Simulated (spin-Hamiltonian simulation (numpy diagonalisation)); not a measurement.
# χT and magnetisation of a phosphorus-centred radical

Computed from a spin Hamiltonian for a phosphorus-centred radical in a powder, as isolated centres without exchange between them. Spin S = 1/2; g = 2.0067. χ is taken as moment over field at 0.1 T.

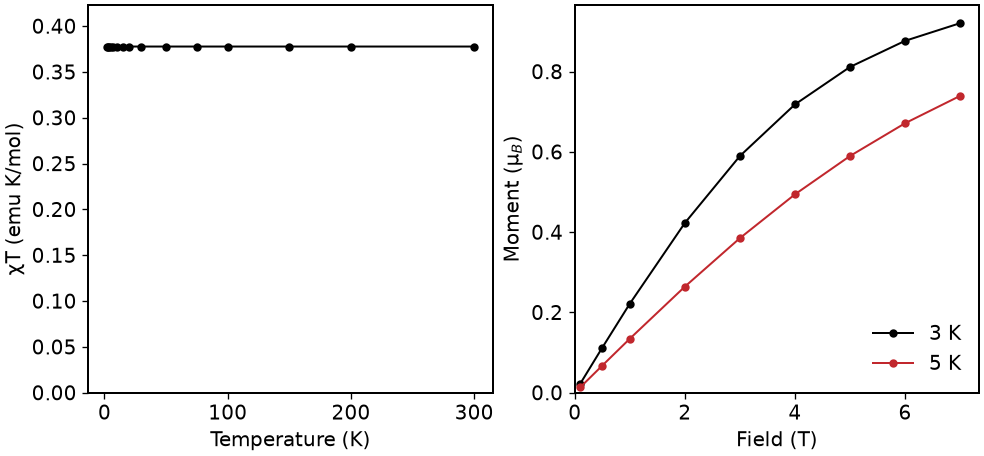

At 300 K χT is 0.378 emu K/mol, an effective moment of 1.74 μ_B. Free spins with S = 1/2 and these g values give the same: N_A μ_B² g² S(S + 1)/3k_B = 0.378. Down to 1.8 K it stays within 1 % of that value: Curie's law holds. At 3 K and 7 T the moment is 0.92 μ_B, short of g S = 1.00 μ_B, as the temperature still disorders the spins.
